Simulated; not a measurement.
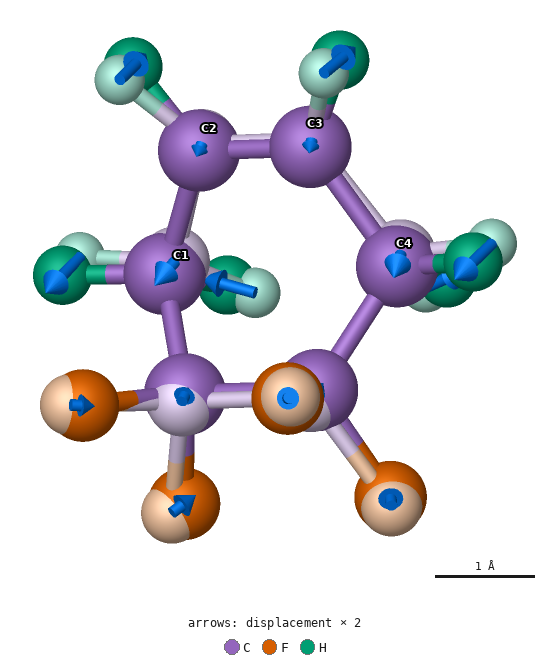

A relaxation of C$_{6}$H$_{6}$F$_{4}$ (started from a transition state, displaced along its imaginary mode). The starting structure is drawn faded, the final one solid; blue arrows show the displacements, 2 times their true length. The two geometries are superimposed by the best rigid fit.

The picture is a ball-and-stick view, seen from a free direction.

The calculation used an electronic-structure code, RKS PBE0-D4/def2-TZVP.

Input
```yaml
crystal:
  periodic: [false, false, false]
  atoms:
    - {symbol: C, position_ang: [0.488382, 0.937448, -1.028912]}
    - {symbol: C, position_ang: [-0.310709, -0.149219, -1.608584]}
    - {symbol: C, position_ang: [-1.206187, -0.728894, -0.848739]}
    - {symbol: C, position_ang: [-1.351681, -0.254113, 0.532836]}
    - {symbol: C, position_ang: [1.282578, 0.321155, 0.431625]}
    - {symbol: F, position_ang: [1.904022, 1.398470, 1.055790]}
    - {symbol: F, position_ang: [2.318316, -0.534065, 0.075659]}
    - {symbol: C, position_ang: [0.231694, -0.360216, 1.323061]}
    - {symbol: F, position_ang: [0.115058, 0.236690, 2.574771]}
    - {symbol: F, position_ang: [0.535279, -1.690331, 1.586252]}
    - {symbol: H, position_ang: [1.226864, 1.378172, -1.735411]}
    - {symbol: H, position_ang: [-0.084932, 1.740962, -0.524364]}
    - {symbol: H, position_ang: [0.060058, -0.632408, -2.507615]}
    - {symbol: H, position_ang: [-1.603059, -1.708808, -1.096464]}
    - {symbol: H, position_ang: [-1.474634, 0.840847, 0.655706]}
    - {symbol: H, position_ang: [-2.131044, -0.795592, 1.114288]}
basis:
  gaussian: {orbitals: def2-TZVP}
hamiltonian: {xc: pbe0, dispersion: d4}
relax: {f_tol: 0.005, max_steps: 200}
```

> Atoms of which element are displaced furthest, and by how much?

Hydrogen: up to 0.40 Å, against 0.19 Å for carbon.

> What happened in the run?

After 9 geometry steps the energy has fallen by 1.637 eV. The largest force component goes from 2.7 to 0.0025 eV/Å. The largest moves after the best rigid fit, 0.40 Å, are those of H11 and H16. Largest moves by element: H 0.40 Å, C 0.19 Å, F 0.16 Å. Near-neighbour distances that change, for instance: C1–C5 1.773 → 1.516 Å, C5–F6 1.392 → 1.352 Å, C5–C8 1.537 → 1.574 Å, C1–C2 1.468 → 1.497 Å. Among the angles between lasting bonds that change: C2–C1–H12 115.8° → 110.6°, C5–C8–F9 112.9° → 109.2°, H11–C1–H12 110.2° → 107.3°. Among other motions, torsion angles change about C1–C2 by about 25°, C3–C4 by about 25°.

Cost: the PBE0-D4/def2-TZVP run behind this (16 atoms in its input) took 15 s on one NVIDIA H100 GPU, with 3 threads (processor not recorded). The GPU was shared, and the program was a development build.
